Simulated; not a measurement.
Run report: BiSb, single-point calculation

The run: single-point calculation of BiSb (Fm-3m, 2 atoms in the cell). Method and program: DFT, PBE, plane waves, norm-conserving potentials.

The run did not end well. Figures and captions count atoms from 1; the log counts them from 0 in places.

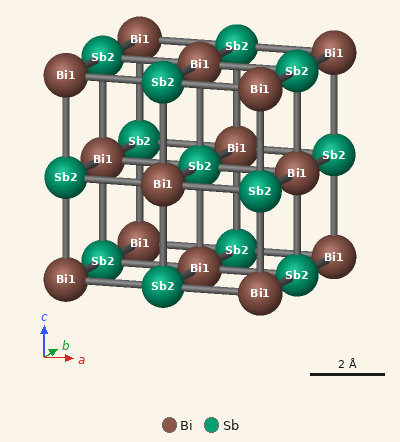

*The input geometry (ball-and-stick view of the cell 4 times as large as that of the calculation, set on its symmetry axes, seen slightly off an axis; atoms are numbered from 1 in the order of the input). An atom can appear more than once, as a periodic image.*

Near neighbours in the periodic cell (some may lie outside the picture): Bi has 6 Sb at 2.81 Å; Sb has 6 Bi at 2.81 Å.

Outcome

| quantity | value |
| --- | --- |
| outcome | stopped at the time limit |
| space group (tolerance 0.01 Å) | Fm-3m (225) |
| hardware | 1 thread of Arm Neoverse V1, 112 GiB of memory available, shared host |
| wall time | 2 min |
| peak memory | 1.4 GiB |

Settings chosen away from the usual ones: scf.mixing.preconditioner = "ldos", crystal.symmetry = {"detect": false}. The run was cut off by its time limit, so the output is incomplete.

Input file
```yaml
crystal:
  lattice:
    - [0.0, 2.8120039744, 2.8120039744]
    - [2.8120039744, 0.0, 2.8120039744]
    - [2.8120039744, 2.8120039744, 0.0]
  atoms:
    - { symbol: Bi, position: [0.0, 0.0, 0.0] }
    - { symbol: Sb, position: [0.5, 0.5, 0.5] }
  symmetry: { detect: false }
kpoints:
  mp_grid: { grid: [11, 11, 11] }
scf:
  occupations: { method: fermi_dirac, width: 0.1 }
  mixing: { preconditioner: ldos }
hamiltonian:
  xc: pbe
  pseudopotentials: { kind: nc }
output:
  forces: true
  stress: true
  eigenvalues: true
```

Launched with:
```bash
dft run input.yaml --threads 1 --pin off --max-ram 2048MiB --backend cpu --events-out ev --progress --plain --runs-dir out
```

The program's output
```
Engine: dft, aarch64-unknown-linux-gnu
Pseudopotentials: kind: nc
Pseudopotential: Bi, nc, valence charge 15, recommended cutoff 897.975746 eV (normal), Bi.nc.paw
Pseudopotential: Sb, nc, valence charge 15, recommended cutoff 1088.45545 eV (normal), Sb.nc.paw
Functional definition: PBE
  parameter kappa = 0.804
  parameter beta = 0.06672455060314922
  exchange = pbe_x(kappa = kappa, mu = beta*pi^2/3)
  correlation = pbe_c(beta = beta)
Crystal: 2 atoms, lattice volume = 44.471 Å³
Basis set: ecut = 1088.45545 eV, 3695 PW (Γ), exchange–correlation on 90×90×90 points (8 copies of the dense FFT grid, shifted against one another)
Bands: 19, of which v1, the nominal top of the filled ones, is band 15 counted from 1 (14 counted from 0)
Symmetry: 1 space group operations
k-points: 666 of 1331 (time reversal used)
Non-local potential: Bi, projectors of the file, l = 0: 3, l = 1: 3, l = 2: 2, l = 3: 1
Non-local potential: Sb, projectors of the file, l = 0: 3, l = 1: 3, l = 2: 2, l = 3: 2
Initial density: superposition of atomic densities (chi_scale 0.1, normalization cell, long waves kept (reshape's long-wave potential 0.00 eV rms))
Initial wavefunctions: pseudopotential atomic-orbital guess
Functional: x = pbe(κ = 0.804, μ = 0.2195149727645171), c = pbe(β = 0.06672455060314922)
SCF iter   1: F=—  HF=-5137.935828 eV  |F-HF|=—  |Δ(HF+E_count)|=         —  Δρ=1.92e-2  dr2=1.35e-1  ethr=3.10e-3  ⟨swp⟩=18.6  Hψ=138699  notcnv=0
SCF iter   2: F=—  HF=-5137.920726 eV  |F-HF|=—  |Δ(HF+E_count)|=   1.51e-2  Δρ=3.32e-3  dr2=3.21e-3  ethr=4.49e-4  ⟨swp⟩=6.1  Hψ=41523  notcnv=0  defer=3
```
